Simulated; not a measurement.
# Ba on Pb(111): the work function

The potential energy of an electron, averaged over planes parallel to the surface, for a clean slab of Pb(111) and one with Ba on its upper face (PBE). Zero is each slab's Fermi level.

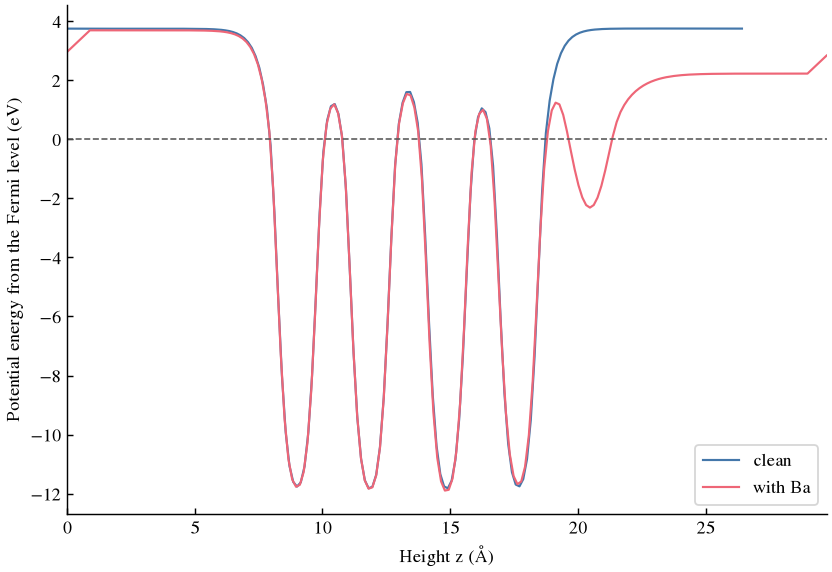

There is one Ba atom to 42.4 Å² of surface. Ba lowers the work function of the covered face from 3.75 to 2.22 eV; the bare lower face of the same slab stays at 3.69 eV. A drop means that the layer carries a dipole with its positive end outwards, of 0.36 e Å for each adsorbate. The slopes at the cell's edges are the counter-step of the dipole correction.

Unless a measurement is named, the values are calculated.

Measured cost of the runs behind these results (PBE, cutoff 420 eV), all on 4 threads of Intel Xeon Platinum 8124M at 3.00GHz (Skylake/Cascade Lake), shared host:

| run | formula | atoms | k-mesh | wall time |
| --- | --- | --- | --- | --- |
| relaxation of atoms | Pb | 4 | 10×10×1 | 13 s |
| relaxation of atoms and DOS | BaPb16 | 17 | 5×5×1 | 2.8 min |
